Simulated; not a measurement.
The calculation's input:

```
crystal:
  periodic: [false, false, false]
  atoms:
    - { symbol: C, position_ang: [-2.17669492, 3.30375165, -0.30326558] }
    - { symbol: C, position_ang: [-3.11850104, 2.27231894, -0.29334162] }
    - { symbol: C, position_ang: [-2.70690074, 0.92338758, -0.19509913] }
    - { symbol: C, position_ang: [-3.65450619, -0.1416461, -0.18136046] }
    - { symbol: C, position_ang: [-3.25045419, -1.46007916, -0.0844909] }
    - { symbol: C, position_ang: [-1.8770035, -1.79493845, 0.00435563] }
    - { symbol: C, position_ang: [-1.44140746, -3.15613833, 0.10622268] }
    - { symbol: C, position_ang: [-0.11050205, -3.4640982, 0.19231284] }
    - { symbol: C, position_ang: [0.88607366, -2.43470546, 0.18320388] }
    - { symbol: C, position_ang: [2.26666001, -2.73845696, 0.27199566] }
    - { symbol: C, position_ang: [3.21627192, -1.73375734, 0.26314419] }
    - { symbol: C, position_ang: [2.8406169, -0.36210311, 0.16459523] }
    - { symbol: C, position_ang: [3.81039321, 0.66674047, 0.15642528] }
    - { symbol: C, position_ang: [3.42491508, 2.0055088, 0.05824801] }
    - { symbol: C, position_ang: [2.07783901, 2.34032599, -0.03186708] }
    - { symbol: C, position_ang: [1.06055113, 1.34671685, -0.02711039] }
    - { symbol: C, position_ang: [-0.34963572, 1.6730884, -0.11773158] }
    - { symbol: C, position_ang: [-0.81965766, 3.0115594, -0.21680174] }
    - { symbol: C, position_ang: [-1.31302421, 0.61886091, -0.10692554] }
    - { symbol: C, position_ang: [-0.90134961, -0.74541663, -0.00710507] }
    - { symbol: C, position_ang: [0.47843931, -1.06466255, 0.08224103] }
    - { symbol: C, position_ang: [1.45518955, -0.02232019, 0.07230285] }
    - { symbol: H, position_ang: [-2.50445635, 4.34230966, -0.37848444] }
    - { symbol: H, position_ang: [-4.18475541, 2.50180404, -0.36126731] }
    - { symbol: H, position_ang: [-4.71806314, 0.09976587, -0.24939234] }
    - { symbol: H, position_ang: [-3.99385866, -2.26058216, -0.07639741] }
    - { symbol: H, position_ang: [-2.19368501, -3.94812095, 0.11393933] }
    - { symbol: H, position_ang: [0.21263125, -4.50468899, 0.27003697] }
    - { symbol: H, position_ang: [2.5770362, -3.78294307, 0.34910567] }
    - { symbol: H, position_ang: [4.27720989, -1.98562135, 0.33306173] }
    - { symbol: H, position_ang: [4.86846658, 0.40253371, 0.22708898] }
    - { symbol: H, position_ang: [4.1807379, 2.79322112, 0.05022649] }
    - { symbol: H, position_ang: [1.8116176, 3.39421318, -0.10791007] }
    - { symbol: H, position_ang: [-0.11075768, 3.83899642, -0.2270051] }
total_charge: 2
basis:
  gaussian: { orbitals: def2-TZVP }
hamiltonian:
  xc: pbe0
output:
  orbitals: {}
```

Run with:

```sh
dft run input.yaml --threads 8 --pin off --max-ram 20480MiB --backend cpu --events-out ev --progress --plain --runs-dir out
```

These are results of DFT PBE0, Gaussian basis def2-TZVP, not measurements.

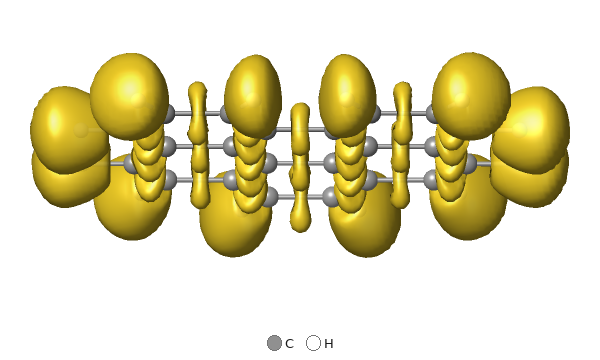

C₂₂H₁₂ (charge +2). Isosurface of the ELF at 0.85 (yellow), seen from one side. Core shells and regions of very low density are left out.

### Describe the localisation domains.

The surface consists of 27 regions between bonded C–C atoms (shared pairs) and twelve regions around hydrogen nuclei.

Values along some short contacts:
C–C (1.37 Å): the ELF peaks at about 0.95 between the atoms (localised, covalent bonding). C–H (1.09 Å): the ELF climbs to about 1 towards the hydrogen, as it does in any bond to H (an ordinary covalent bond to hydrogen).

The PBE0 single point behind this (34 atoms in its input) took 68 s of wall time on 8 threads of Arm Neoverse V1, with a peak memory of 8.1 GiB. The host was shared, and the program was a development build.
